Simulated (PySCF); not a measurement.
# Run report: C$_{4}$H$_{3}$FN (charge −1), NMR shielding calculation

The run: NMR shielding calculation of C$_{4}$H$_{3}$FN, charge −1. Method and program: GIAO KT2/cc-pVDZ NMR shielding, non-relativistic, gas phase (PySCF 2.14.0).

Some settings of this run were made unusual or wrong on purpose. The geometry comes from this level: GFN2-xTB. Figures and captions count atoms from 1; the log counts them from 0 in places.

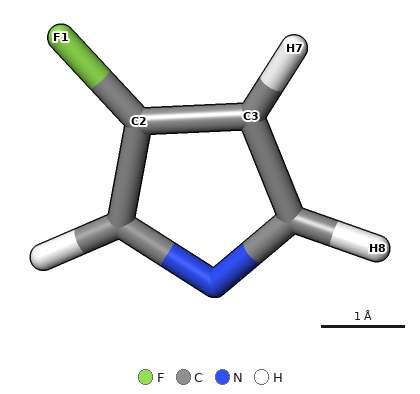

Fig. 1: The structure (stick view, seen at a tilt; atoms are numbered from 1 in the order of the input). Bond lengths as drawn: C–C 1.38 to 1.40 Å, C–F 1.39 Å, C–H 1.08 Å and C–N 1.35 Å.

Input file
```
{"job": {"kind": "nmr", "xc": "KT2", "basis": "cc-pVDZ", "pop": true, "scf": {"level_shift": 0.9, "max_cycle": 92}}, "charge": -1, "multiplicity": 1}
F     -2.056868     1.118192     0.083745
C     -0.869363     0.392690     0.029844
C      0.419260     0.932458     0.030345
C      1.241131    -0.181440    -0.032973
N      0.548812    -1.334824    -0.071469
C     -0.753853    -0.978386    -0.032913
H      0.700114     1.973390     0.070953
H      2.323918    -0.196832    -0.051536
H     -1.539589    -1.719254    -0.051175
```

The first line tells a small driver script what to run in PySCF; the rest is the geometry in Å.

Run as:
```bash
OMP_NUM_THREADS=1 python <driver script> task.json out
```

The program's output
```
final grid: 83544 points
cycle   1  E = -313.5955376526  dE =  1.039e+00  |g| = 8.418e-01  |ddm| = 5.701e+00
cycle   2  E = -313.7408317788  dE = -1.453e-01  |g| = 3.913e-01  |ddm| = 1.575e+00
cycle   3  E = -313.7678709707  dE = -2.704e-02  |g| = 1.675e-01  |ddm| = 5.875e-01
cycle   4  E = -313.7741990430  dE = -6.328e-03  |g| = 7.844e-02  |ddm| = 2.591e-01
cycle   5  E = -313.7758266225  dE = -1.628e-03  |g| = 3.225e-02  |ddm| = 1.253e-01
cycle   6  E = -313.7762770564  dE = -4.504e-04  |g| = 1.766e-02  |ddm| = 6.888e-02
cycle   7  E = -313.7764512882  dE = -1.742e-04  |g| = 1.138e-02  |ddm| = 4.129e-02
cycle   8  E = -313.7765278346  dE = -7.655e-05  |g| = 7.913e-03  |ddm| = 2.587e-02
cycle   9  E = -313.7765652633  dE = -3.743e-05  |g| = 5.943e-03  |ddm| = 1.679e-02
cycle  10  E = -313.7765851030  dE = -1.984e-05  |g| = 4.782e-03  |ddm| = 1.124e-02
cycle  11  E = -313.7765968643  dE = -1.176e-05  |g| = 3.683e-03  |ddm| = 7.853e-03
cycle  12  E = -313.7766031607  dE = -6.296e-06  |g| = 3.159e-03  |ddm| = 5.647e-03
cycle  13  E = -313.7766070753  dE = -3.915e-06  |g| = 2.651e-03  |ddm| = 4.103e-03
cycle  14  E = -313.7766096449  dE = -2.570e-06  |g| = 2.115e-03  |ddm| = 3.070e-03
cycle  15  E = -313.7766111818  dE = -1.537e-06  |g| = 1.740e-03  |ddm| = 2.327e-03
cycle  16  E = -313.7766121404  dE = -9.586e-07  |g| = 1.431e-03  |ddm| = 1.774e-03
cycle  17  E = -313.7766127549  dE = -6.145e-07  |g| = 1.165e-03  |ddm| = 1.365e-03
cycle  18  E = -313.7766131438  dE = -3.889e-07  |g| = 9.497e-04  |ddm| = 1.060e-03
cycle  19  E = -313.7766133913  dE = -2.475e-07  |g| = 7.712e-04  |ddm| = 8.291e-04
cycle  20  E = -313.7766135501  dE = -1.589e-07  |g| = 6.229e-04  |ddm| = 6.512e-04
cycle  21  E = -313.7766136507  dE = -1.006e-07  |g| = 5.045e-04  |ddm| = 5.128e-04
cycle  22  E = -313.7766137155  dE = -6.482e-08  |g| = 4.060e-04  |ddm| = 4.042e-04
cycle  23  E = -313.7766137568  dE = -4.133e-08  |g| = 3.266e-04  |ddm| = 3.192e-04
cycle  24  E = -313.7766137831  dE = -2.627e-08  |g| = 2.630e-04  |ddm| = 2.523e-04
cycle  25  E = -313.7766137999  dE = -1.685e-08  |g| = 2.111e-04  |ddm| = 1.999e-04
cycle  26  E = -313.7766138106  dE = -1.070e-08  |g| = 1.697e-04  |ddm| = 1.583e-04
cycle  27  E = -313.7766138175  dE = -6.855e-09  |g| = 1.363e-04  |ddm| = 1.256e-04
cycle  28  E = -313.7766138219  dE = -4.391e-09  |g| = 1.092e-04  |ddm| = 9.969e-05
cycle  29  E = -313.7766138247  dE = -2.791e-09  |g| = 8.765e-05  |ddm| = 7.906e-05
cycle  30  E = -313.7766138265  dE = -1.788e-09  |g| = 7.035e-05  |ddm| = 6.279e-05
cycle  31  E = -313.7766138276  dE = -1.140e-09  |g| = 5.643e-05  |ddm| = 4.988e-05
cycle  32  E = -313.7766138283  dE = -7.290e-10  |g| = 4.526e-05  |ddm| = 3.964e-05
cycle  33  E = -313.7766138288  dE = -4.657e-10  |g| = 3.618e-05  |ddm| = 3.155e-05
cycle  34  E = -313.7766138291  dE = -3.022e-10  |g| = 2.897e-05  |ddm| = 2.509e-05
level shift removed, Fock matrix diagonalised once more
converged SCF energy = -313.7766138291

GIAO shielding tensors (ppm)
atom      isotropic    diamagn.    paramagn.     s11        s22        s33       span
  0 F      367.473     474.842    -107.369    302.746    370.282    429.392    126.646
  1 C       54.032     252.681    -198.649     25.013     62.111     74.974     49.961
  2 C      121.073     254.793    -133.720     65.313    125.420    172.487    107.174
  3 C       91.767     254.560    -162.793     21.650    109.617    144.035    122.385
  4 N       30.624     332.177    -301.553   -140.740    -17.750    250.362    391.102
  5 C      102.896     256.950    -154.054     53.031    109.285    146.372     93.341
  6 H       26.668      34.002      -7.335     25.738     26.555     27.709      1.971
  7 H       25.876      33.235      -7.360     23.292     26.235     28.101      4.809
  8 H       25.957      33.589      -7.632     24.187     26.053     27.632      3.445
```

What the run reported

```json
{"quantity": "outcome", "value": "converged"}
{"quantity": "total energy", "value": "−313.776614 hartree"}
{"quantity": "HOMO", "value": "1.20 eV"}
{"quantity": "LUMO", "value": "6.54 eV"}
{"quantity": "isotropic shielding, F", "value": "367.5 ppm"}
{"quantity": "isotropic shielding, C", "value": "54.0 to 121.1 ppm"}
{"quantity": "isotropic shielding, N", "value": "30.6 ppm"}
{"quantity": "isotropic shielding, H", "value": "25.9 to 26.7 ppm"}
{"quantity": "hardware", "value": "1 CPU thread, shared host"}
{"quantity": "wall time", "value": "17 s"}
{"quantity": "peak memory", "value": "0.45 GiB"}
```

What went wrong

Some settings of this run were drawn to be unusual or wrong. It converged; results that depend on the unusual settings are not reference values. The highest filled orbital lies above zero: either the extra electron isn't bound at this level, or the self-interaction error of the functional lifts the level.

Hardware: one thread of Arm Neoverse V2. The machine was shared with other jobs.
